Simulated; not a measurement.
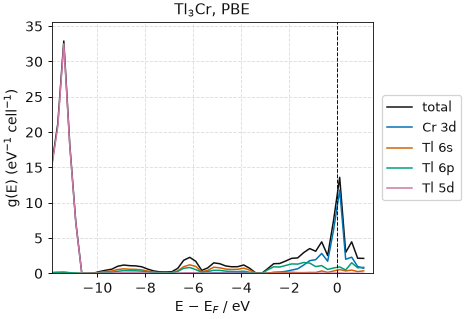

Density of states. Energies are counted from the Fermi level. The partial curves are projected on Löwdin-orthogonalised atomic shells.

System: Tl$_{3}$Cr, space group P1, 4 atoms in the cell, a cell with substituted atoms.

DFT with PBE, PAW plane waves, no spin polarisation, 4×4×4 k mesh, 420 eV cutoff, Fermi-Dirac smearing of 0.1 eV.

### What is the density of states at the Fermi level?

It is a metal. The density of states at the Fermi level isn't well fixed here: it changes fast, and within 0.3 eV it runs from 4.6 to 14 per eV and cell.

### Where is the tallest peak in the window, and which states make it?

The tallest peak in the window is at −11.4 eV; by projected weight it is Tl 5d almost alone.

### Where is the centre of the Cr 3d band?

Over the range shown, the centre of the Cr 3d weight lies 0.4 eV below the Fermi level, and about 50 % of the shell is filled.

### What carries the states at the Fermi level?

By projected weight, the states within 0.3 eV of the Fermi level are Cr 3d (85 %).

The run has no spin polarisation, so a magnetic state may lie lower. The structure was built from a prototype or by substitution, so it need not be a known phase. The atoms aren't at rest in this cell (largest force 3.0 eV/Å), so the relaxed material can differ. Spin-orbit coupling is left out, which matters for Tl.

Run time: the run behind this (4 atoms in its input) needed 36 s (wall time) on 2 threads of Arm Neoverse N1. The command was `dft run input.yaml --threads 2 --pin off --max-ram 2560MiB --backend cpu --events-out ev --progress --plain --runs-dir out`. The host was shared with other jobs. The program was a development build.
